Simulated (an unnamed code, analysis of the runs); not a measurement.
# Conductance against length: trans-(CH=CH)1 chain with isocyanide ends, between Au (111) faces with adatoms, and longer members, part 4 of 6

Wanted: G and thermopower along the series, and a fit against length.

unnamed code; DFT PBE, plane waves, PAW; relaxation of a junction, electrodes held but for their tips (the session's first sound run).

So far, conductance of the junction (G₀): step 3 (the open system, 82 atoms, molecule oligoene 1, isocyanide …) 0.107; step 6 (86 atoms, molecule oligoene 2, isocyanide ends, units 2) 0.0985.

### Step 8. Relaxation of the scattering region, 90 atoms, molecule oligoene 3, isocyanide ends, units 3

This step: DFT PBE, plane waves, PAW; relaxation of a junction, electrodes held but for their tips (unnamed code).

System of this step: trans-(CH=CH)3 chain with isocyanide ends, between Au (111) faces with adatoms. The cell holds 90 atoms: 74 Au, 8 C, 2 N and 6 H. Its edges and angles: a = 8.825 Å, b = 8.825 Å, c = 35.992 Å, α = 90.0°, β = 90.0°, γ = 60.0°. Electrodes: Au (111) 3x3 face with an adatom; the apex atoms were set 14.712 Å apart; the free molecule is [C-]#[N+]/C=C/C=C/C=C/[N+]#[C-]. Regions: lower lead, 37 atoms (37 Au); bridge, 16 atoms (8 C, 2 N and 6 H); upper lead, 37 atoms (37 Au). The structure is stacked along c, and the current runs across the ab planes.

The bridge and the electrodes' tips relax, while 72 atoms stay at the lead's spacing, so that the ends still repeat as a lead.

input.yaml

```yaml
crystal:
  lattice:
    - [8.8246926292, 0.0, 0.0]
    - [4.4123463146, 7.6424079975, 0.0]
    - [0.0, 0.0, 35.9920597148]
  atoms:
    - { symbol: Au, position: [0.722222222, 0.722222222, 0.0] }
    - { symbol: Au, position: [0.722222222, 0.055555556, 0.0] }
    - { symbol: Au, position: [0.722222222, 0.388888889, 0.0] }
    - { symbol: Au, position: [0.055555556, 0.722222222, 0.0] }
    - { symbol: Au, position: [0.055555556, 0.055555556, 0.0] }
    - { symbol: Au, position: [0.055555556, 0.388888889, 0.0] }
    - { symbol: Au, position: [0.388888889, 0.722222222, 0.0] }
    - { symbol: Au, position: [0.388888889, 0.055555556, 0.0] }
    - { symbol: Au, position: [0.388888889, 0.388888889, 0.0] }
    - { symbol: Au, position: [0.833333333, 0.833333333, 0.066730749] }
    - { symbol: Au, position: [0.833333333, 0.166666667, 0.066730749] }
    - { symbol: Au, position: [0.833333333, 0.5, 0.066730749] }
    - { symbol: Au, position: [0.166666667, 0.833333333, 0.066730749] }
    - { symbol: Au, position: [0.166666667, 0.166666667, 0.066730749] }
    - { symbol: Au, position: [0.166666667, 0.5, 0.066730749] }
    - { symbol: Au, position: [0.5, 0.833333333, 0.066730749] }
    - { symbol: Au, position: [0.5, 0.166666667, 0.066730749] }
    - { symbol: Au, position: [0.5, 0.5, 0.066730749] }
    - { symbol: Au, position: [0.944444444, 0.944444444, 0.133461499] }
    - { symbol: Au, position: [0.944444444, 0.277777778, 0.133461499] }
    - { symbol: Au, position: [0.944444444, 0.611111111, 0.133461499] }
    - { symbol: Au, position: [0.277777778, 0.944444444, 0.133461499] }
    - { symbol: Au, position: [0.277777778, 0.277777778, 0.133461499] }
    - { symbol: Au, position: [0.277777778, 0.611111111, 0.133461499] }
    - { symbol: Au, position: [0.611111111, 0.944444444, 0.133461499] }
    - { symbol: Au, position: [0.611111111, 0.277777778, 0.133461499] }
    - { symbol: Au, position: [0.611111111, 0.611111111, 0.133461499] }
    - { symbol: Au, position: [0.055555556, 0.055555556, 0.200192248] }
    - { symbol: Au, position: [0.055555556, 0.388888889, 0.200192248] }
    - { symbol: Au, position: [0.055555556, 0.722222222, 0.200192248] }
    - { symbol: Au, position: [0.388888889, 0.055555556, 0.200192248] }
    - { symbol: Au, position: [0.388888889, 0.388888889, 0.200192248] }
    - { symbol: Au, position: [0.388888889, 0.722222222, 0.200192248] }
    - { symbol: Au, position: [0.722222222, 0.055555556, 0.200192248] }
    - { symbol: Au, position: [0.722222222, 0.388888889, 0.200192248] }
    - { symbol: Au, position: [0.722222222, 0.722222222, 0.200192248] }
    - { symbol: Au, position: [0.5, 0.5, 0.262251845] }
    - { symbol: C, position: [0.443766197, 0.500000285, 0.317090971] }
    - { symbol: "N", position: [0.411425944, 0.50000045, 0.348629141] }
    - { symbol: C, position: [0.369738392, 0.500000628, 0.388114268] }
    - { symbol: C, position: [0.477769313, 0.50000048, 0.414273216] }
    - { symbol: C, position: [0.445428479, 0.500000542, 0.453656735] }
    - { symbol: C, position: [0.554571023, 0.500000542, 0.479612516] }
    - { symbol: C, position: [0.522230251, 0.50000047, 0.518996035] }
    - { symbol: C, position: [0.630261017, 0.500000621, 0.545154984] }
    - { symbol: "N", position: [0.588573635, 0.500000441, 0.584640111] }
    - { symbol: C, position: [0.556233535, 0.50000028, 0.616178281] }
    - { symbol: H, position: [0.250047743, 0.500000864, 0.394921349] }
    - { symbol: H, position: [0.596096421, 0.500000254, 0.405718075] }
    - { symbol: H, position: [0.32673043, 0.500000548, 0.461932092] }
    - { symbol: H, position: [0.67326906, 0.50000056, 0.47133716] }
    - { symbol: H, position: [0.403903371, 0.500000237, 0.527551175] }
    - { symbol: H, position: [0.74995143, 0.500000859, 0.538347904] }
    - { symbol: Au, position: [0.5, 0.5, 0.671017405] }
    - { symbol: Au, position: [0.277777778, 0.277777778, 0.733077002] }
    - { symbol: Au, position: [0.277777778, 0.611111111, 0.733077002] }
    - { symbol: Au, position: [0.277777778, 0.944444444, 0.733077002] }
    - { symbol: Au, position: [0.611111111, 0.277777778, 0.733077002] }
    - { symbol: Au, position: [0.611111111, 0.611111111, 0.733077002] }
    - { symbol: Au, position: [0.611111111, 0.944444444, 0.733077002] }
    - { symbol: Au, position: [0.944444444, 0.277777778, 0.733077002] }
    - { symbol: Au, position: [0.944444444, 0.611111111, 0.733077002] }
    - { symbol: Au, position: [0.944444444, 0.944444444, 0.733077002] }
    - { symbol: Au, position: [0.388888889, 0.388888889, 0.799807752] }
    - { symbol: Au, position: [0.388888889, 0.722222222, 0.799807752] }
    - { symbol: Au, position: [0.388888889, 0.055555556, 0.799807752] }
    - { symbol: Au, position: [0.722222222, 0.388888889, 0.799807752] }
    - { symbol: Au, position: [0.722222222, 0.722222222, 0.799807752] }
    - { symbol: Au, position: [0.722222222, 0.055555556, 0.799807752] }
    - { symbol: Au, position: [0.055555556, 0.388888889, 0.799807752] }
    - { symbol: Au, position: [0.055555556, 0.722222222, 0.799807752] }
    - { symbol: Au, position: [0.055555556, 0.055555556, 0.799807752] }
    - { symbol: Au, position: [0.5, 0.5, 0.866538501] }
    - { symbol: Au, position: [0.5, 0.833333333, 0.866538501] }
    - { symbol: Au, position: [0.5, 0.166666667, 0.866538501] }
    - { symbol: Au, position: [0.833333333, 0.5, 0.866538501] }
    - { symbol: Au, position: [0.833333333, 0.833333333, 0.866538501] }
    - { symbol: Au, position: [0.833333333, 0.166666667, 0.866538501] }
    - { symbol: Au, position: [0.166666667, 0.5, 0.866538501] }
    - { symbol: Au, position: [0.166666667, 0.833333333, 0.866538501] }
    - { symbol: Au, position: [0.166666667, 0.166666667, 0.866538501] }
    - { symbol: Au, position: [0.611111111, 0.611111111, 0.933269251] }
    - { symbol: Au, position: [0.611111111, 0.944444444, 0.933269251] }
    - { symbol: Au, position: [0.611111111, 0.277777778, 0.933269251] }
    - { symbol: Au, position: [0.944444444, 0.611111111, 0.933269251] }
    - { symbol: Au, position: [0.944444444, 0.944444444, 0.933269251] }
    - { symbol: Au, position: [0.944444444, 0.277777778, 0.933269251] }
    - { symbol: Au, position: [0.277777778, 0.611111111, 0.933269251] }
    - { symbol: Au, position: [0.277777778, 0.944444444, 0.933269251] }
    - { symbol: Au, position: [0.277777778, 0.277777778, 0.933269251] }
kpoints:
  mp_grid: { grid: [2, 2, 1] }
scf:
  occupations: { method: fermi_dirac, width: 0.1 }
hamiltonian:
  xc: pbe
relax:
  constraints:
    - { sites: [0, 1, 2, 3, 4, 5, 6, 7, 8, 9, 10, 11, 12, 13, 14, 15, 16, 17, 18, 19, 20, 21, 22, 23, 24, 25, 26, 27, 28, 29, 30, 31, 32, 33, 34, 35, 54, 55, 56, 57, 58, 59, 60, 61, 62, 63, 64, 65, 66, 67, 68, 69, 70, 71, 72, 73, 74, 75, 76, 77, 78, 79, 80, 81, 82, 83, 84, 85, 86, 87, 88, 89] }
  f_tol: 0.05
  max_steps: 35
```

Command:

```sh
$ dft run input.yaml --threads 16 --pin off --max-ram 61440MiB --backend cuda --events-out ev --progress --plain --runs-dir out --max-vram 78GiB
```

Numbers of over 12 decimals in the logs are rounded to 6 here.

Output:

```text
[...]
SCF 1 converged in 8 iterations: F = -975908.918189 eV  dr2 = 2.35e-5
[...]
SCF 2 converged in 7 iterations: F = -975909.336950 eV  dr2 = 1.09e-5
[...]
SCF 3 converged in 7 iterations: F = -975909.484422 eV  dr2 = 1.20e-5
[...]
SCF 4 converged in 5 iterations: F = -975909.510201 eV  dr2 = 1.84e-5
[...]
SCF 5 converged in 5 iterations: F = -975909.516674 eV  dr2 = 1.20e-6
[...]
- { symbol: H, position: [0.667755, 0.504388, 0.476850] }
    - { symbol: H, position: [0.377874, 0.496334, 0.524834] }
    - { symbol: H, position: [0.714673, 0.505687, 0.545417] }
    - { symbol: Au, position: [0.499932, 0.496809, 0.671377] }
    - { symbol: Au, position: [0.277777778, 0.277778, 0.733077] }
    - { symbol: Au, position: [0.277778, 0.611111, 0.733077] }
[...]
- { symbol: Au, position: [0.944444, 0.277778, 0.933269] }
    - { symbol: Au, position: [0.277778, 0.611111, 0.933269] }
    - { symbol: Au, position: [0.277778, 0.944444, 0.933269] }
    - { symbol: Au, position: [0.277777778, 0.277778, 0.933269] }
[key lines of the parts left out:]
SCF converged after 4 iterations
```

The job ended after 19 s (1 × NVIDIA GB200 with 16 threads of Arm Neoverse V2, shared host; peak memory 2 GiB; 56 s of CPU time).

Relaxation path:

```
step  energy less that of the first step (eV)  largest force component (eV/Å)
   1                                   0.0000                          3.4585
   2                                  -0.4188                          1.8974
   3                                  -0.5662                          0.5359
   4                                  -0.5920                          0.5250
   5                                  -0.5985                          0.5762
   6                                  -0.6045                          0.1924
   7                                  -0.6056                          0.0299
   8                                  -0.6056                          0.0302
```

The atoms that moved most (Å):

```
atom      dx      dy      dz  length
 H48   0.286  -0.043  -0.254   0.385
 H53  -0.286   0.043   0.254   0.385
 N46  -0.357   0.005   0.014   0.357
 N39   0.357  -0.005  -0.014   0.357
 C40   0.313  -0.017  -0.142   0.344
 C45  -0.313   0.017   0.142   0.344
 C47  -0.295  -0.004   0.041   0.298
 C38   0.295   0.004  -0.041   0.298
```

The largest force component on a free atom ends at 0.030 eV/Å, under the limit of 0.05. The apex atoms end 14.74 Å apart, and their nearest bridge atoms lie at 1.96 Å (Au–C) and 1.96 Å (Au–C).

### Step 9. Transmission, 90 atoms, molecule oligoene 3, isocyanide ends, units 3

This step: DFT PBE, plane waves, PAW; transmission of a junction between electrodes (unnamed code).

The transmission is computed for this geometry in the same way.

input.yaml

```yaml
crystal:
  lattice:
    - [8.8246926292, 0.0, 0.0]
    - [4.4123463146, 7.6424079975, 0.0]
    - [0.0, 0.0, 35.9920597148]
  atoms:
    - { symbol: Au, position: [0.722222222, 0.722222222, -2.0e-10] }
    - { symbol: Au, position: [0.722222222, 0.055555556, -2.0e-10] }
    - { symbol: Au, position: [0.722222222, 0.388888889, -2.0e-10] }
    - { symbol: Au, position: [0.055555556, 0.722222222, -2.0e-10] }
    - { symbol: Au, position: [0.055555556, 0.055555556, -2.0e-10] }
    - { symbol: Au, position: [0.055555556, 0.388888889, -2.0e-10] }
    - { symbol: Au, position: [0.388888889, 0.722222222, -2.0e-10] }
    - { symbol: Au, position: [0.388888889, 0.055555556, -2.0e-10] }
    - { symbol: Au, position: [0.388888889, 0.388888889, -2.0e-10] }
    - { symbol: Au, position: [0.833333333, 0.833333333, 0.0667307493] }
    - { symbol: Au, position: [0.833333333, 0.166666667, 0.0667307493] }
    - { symbol: Au, position: [0.833333333, 0.5, 0.0667307493] }
    - { symbol: Au, position: [0.166666667, 0.833333333, 0.0667307493] }
    - { symbol: Au, position: [0.166666667, 0.166666667, 0.0667307493] }
    - { symbol: Au, position: [0.166666667, 0.5, 0.0667307493] }
    - { symbol: Au, position: [0.5, 0.833333333, 0.0667307493] }
    - { symbol: Au, position: [0.5, 0.166666667, 0.0667307493] }
    - { symbol: Au, position: [0.5, 0.5, 0.0667307493] }
    - { symbol: Au, position: [0.944444444, 0.944444444, 0.1334614988] }
    - { symbol: Au, position: [0.944444444, 0.277777778, 0.1334614988] }
    - { symbol: Au, position: [0.944444444, 0.611111111, 0.1334614988] }
    - { symbol: Au, position: [0.277777778, 0.944444444, 0.1334614988] }
    - { symbol: Au, position: [0.277777778, 0.277777778, 0.1334614988] }
    - { symbol: Au, position: [0.277777778, 0.611111111, 0.1334614988] }
    - { symbol: Au, position: [0.611111111, 0.944444444, 0.1334614988] }
    - { symbol: Au, position: [0.611111111, 0.277777778, 0.1334614988] }
    - { symbol: Au, position: [0.611111111, 0.611111111, 0.1334614988] }
    - { symbol: Au, position: [0.055555556, 0.055555556, 0.2001922483] }
    - { symbol: Au, position: [0.055555556, 0.388888889, 0.2001922483] }
    - { symbol: Au, position: [0.055555556, 0.722222222, 0.2001922483] }
    - { symbol: Au, position: [0.388888889, 0.055555556, 0.2001922483] }
    - { symbol: Au, position: [0.388888889, 0.388888889, 0.2001922483] }
    - { symbol: Au, position: [0.388888889, 0.722222222, 0.2001922483] }
    - { symbol: Au, position: [0.722222222, 0.055555556, 0.2001922483] }
    - { symbol: Au, position: [0.722222222, 0.388888889, 0.2001922483] }
    - { symbol: Au, position: [0.722222222, 0.722222222, 0.2001922483] }
    - { symbol: Au, position: [0.5000682149, 0.5031908546, 0.2618927395] }
    - { symbol: C, position: [0.476985237, 0.5004638934, 0.3159574423] }
    - { symbol: "N", position: [0.4522095583, 0.4993484109, 0.3482464123] }
    - { symbol: C, position: [0.4063512327, 0.4978067429, 0.3841789557] }
    - { symbol: C, position: [0.5020366738, 0.5003350498, 0.4139356177] }
    - { symbol: C, position: [0.4530363378, 0.498832888, 0.4514674029] }
    - { symbol: C, position: [0.5469636622, 0.501167112, 0.4818018478] }
    - { symbol: C, position: [0.4979633262, 0.4996649502, 0.519333633] }
    - { symbol: C, position: [0.5936487673, 0.5021932571, 0.549090295] }
    - { symbol: "N", position: [0.5477904417, 0.5006515891, 0.5850228384] }
    - { symbol: C, position: [0.523014763, 0.4995361066, 0.6173118084] }
    - { symbol: H, position: [0.2853268173, 0.4943125551, 0.3878519146] }
    - { symbol: H, position: [0.622126357, 0.5036655868, 0.4084348834] }
    - { symbol: H, position: [0.3322452351, 0.495612008, 0.4564188355] }
    - { symbol: H, position: [0.6677547649, 0.504387992, 0.4768504152] }
    - { symbol: H, position: [0.377873643, 0.4963344132, 0.5248343673] }
    - { symbol: H, position: [0.7146731827, 0.5056874449, 0.5454173361] }
    - { symbol: Au, position: [0.4999317851, 0.4968091454, 0.6713765112] }
    - { symbol: Au, position: [0.277777778, 0.277777778, 0.7330770023] }
    - { symbol: Au, position: [0.277777778, 0.611111111, 0.7330770023] }
    - { symbol: Au, position: [0.277777778, 0.944444444, 0.7330770023] }
    - { symbol: Au, position: [0.611111111, 0.277777778, 0.7330770023] }
    - { symbol: Au, position: [0.611111111, 0.611111111, 0.7330770023] }
    - { symbol: Au, position: [0.611111111, 0.944444444, 0.7330770023] }
    - { symbol: Au, position: [0.944444444, 0.277777778, 0.7330770023] }
    - { symbol: Au, position: [0.944444444, 0.611111111, 0.7330770023] }
    - { symbol: Au, position: [0.944444444, 0.944444444, 0.7330770023] }
    - { symbol: Au, position: [0.388888889, 0.388888889, 0.7998077518] }
    - { symbol: Au, position: [0.388888889, 0.722222222, 0.7998077518] }
    - { symbol: Au, position: [0.388888889, 0.055555556, 0.7998077518] }
    - { symbol: Au, position: [0.722222222, 0.388888889, 0.7998077518] }
    - { symbol: Au, position: [0.722222222, 0.722222222, 0.7998077518] }
    - { symbol: Au, position: [0.722222222, 0.055555556, 0.7998077518] }
    - { symbol: Au, position: [0.055555556, 0.388888889, 0.7998077518] }
    - { symbol: Au, position: [0.055555556, 0.722222222, 0.7998077518] }
    - { symbol: Au, position: [0.055555556, 0.055555556, 0.7998077518] }
    - { symbol: Au, position: [0.5, 0.5, 0.8665385013] }
    - { symbol: Au, position: [0.5, 0.833333333, 0.8665385013] }
    - { symbol: Au, position: [0.5, 0.166666667, 0.8665385013] }
    - { symbol: Au, position: [0.833333333, 0.5, 0.8665385013] }
    - { symbol: Au, position: [0.833333333, 0.833333333, 0.8665385013] }
    - { symbol: Au, position: [0.833333333, 0.166666667, 0.8665385013] }
    - { symbol: Au, position: [0.166666667, 0.5, 0.8665385013] }
    - { symbol: Au, position: [0.166666667, 0.833333333, 0.8665385013] }
    - { symbol: Au, position: [0.166666667, 0.166666667, 0.8665385013] }
    - { symbol: Au, position: [0.611111111, 0.611111111, 0.9332692508] }
    - { symbol: Au, position: [0.611111111, 0.944444444, 0.9332692508] }
    - { symbol: Au, position: [0.611111111, 0.277777778, 0.9332692508] }
    - { symbol: Au, position: [0.944444444, 0.611111111, 0.9332692508] }
    - { symbol: Au, position: [0.944444444, 0.944444444, 0.9332692508] }
    - { symbol: Au, position: [0.944444444, 0.277777778, 0.9332692508] }
    - { symbol: Au, position: [0.277777778, 0.611111111, 0.9332692508] }
    - { symbol: Au, position: [0.277777778, 0.944444444, 0.9332692508] }
    - { symbol: Au, position: [0.277777778, 0.277777778, 0.9332692508] }
kpoints:
  mp_grid: { grid: [4, 4, 1] }
scf:
  occupations: { method: fermi_dirac, width: 0.1 }
hamiltonian:
  xc: pbe
output:
  transmission: { leads: [[81, 0]], e_range: [-0.7, 0.7], de: 0.035, kmesh: [4, 4] }
  dos: { projected: true, e_range: [-5, 4] }
  write_potential: true
  write_density: true
  volumetric_format: npy
```

Output:

```text
[...]
Crystal: 90 atoms, lattice volume = 2427.373 Å³
Basis set: ecut = 420 eV, 47371 PW (Γ)
Bands: 873, of which v1, the nominal top of the filled ones, is band 727 counted from 1 (726 counted from 0)
Symmetry: 2 space group operations
[...]
k-points: 10 of 16
[...]
transmission: 495 of 550 steps passed
[...]
SCF converged after 11 iterations
[...]
--- Transmission ---
  basis      : 595 plane waves across, 55 finite elements along
  points     : 10, standing for a mesh of 4 x 4
[...]
filled         : 0.6 meV over the level at which it is neutral
    channels       : 7.687500e0 a spin
[...]
junction   : crystal 0 to crystal 0, -0.50 to 33.09 Å
    transmission   : 8.384045e-2 a spin
[...]
resistance     : 8.5876e-2 Ω µm² beyond half of each lead's own
```

Wall time 7.2 min (1 × NVIDIA GB200 with 16 threads); peak memory 20 GiB.

The transmission, one spin by energy, zero at the Fermi level:

```
energy (eV)  transmission, one spin
     -0.700                 0.00363
     -0.595                 0.00438
     -0.490                 0.00556
     -0.385                 0.00805
     -0.315                  0.0106
     -0.210                  0.0178
     -0.105                  0.0343
      0.000                  0.0838
      0.105                   0.309
      0.210                   0.965
      0.315                   0.393
      0.385                   0.164
      0.490                  0.0828
      0.595                  0.0570
      0.700                  0.0458
```

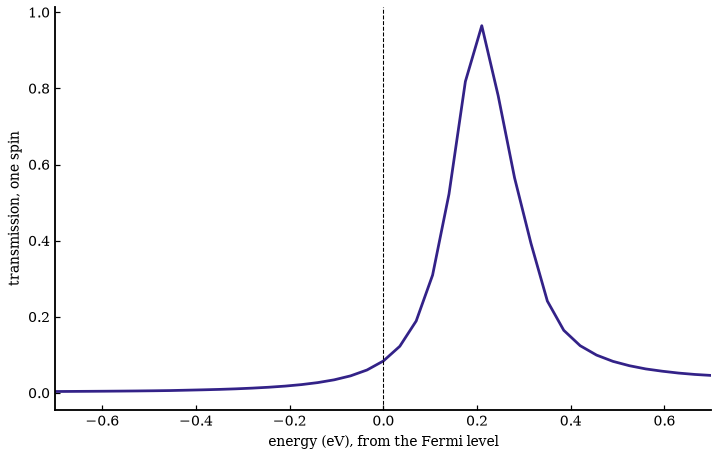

Transmission, one spin against energy.

The conductance is 0.100 G₀; the transmission at the nearest energy alone would give 0.0838 G₀, so T(E) varies within the thermal window. The conductance is 1.0 times that of the last run that gave one. The lead's Hamiltonian steps by 21.5 meV, which the program lets pass, though it counts in the error estimate. The largest term of the program's error estimate is 48 %, from the steps of its leads' Hamiltonians or their offsets.

### Step 10. Conductance and thermopower from T(E), 90 atoms

This step: Landauer integrals over the computed T(E), interpolated linearly between its energies (analysis of the runs above).

The thermopower is -89.2 μV/K. The Lorenz ratio is 1.28, where the Wiedemann-Franz law gives 1. These values rest on a semilocal level alignment and on the mesh across the current. Moving the level by up to 0.1 eV either way gives -96 to -63 μV/K.

(Continued in part 5 of 6.)

[Logs are printed without paths, hosts, clocks, repeated set-up lines and the standing remarks that a program may print on its own settings, such as how far it seeks lower states.]

[Hosts, paths, dates, database ids (printed as entryN), source tags and the programs' standing remarks are cut or masked in the printed files.]
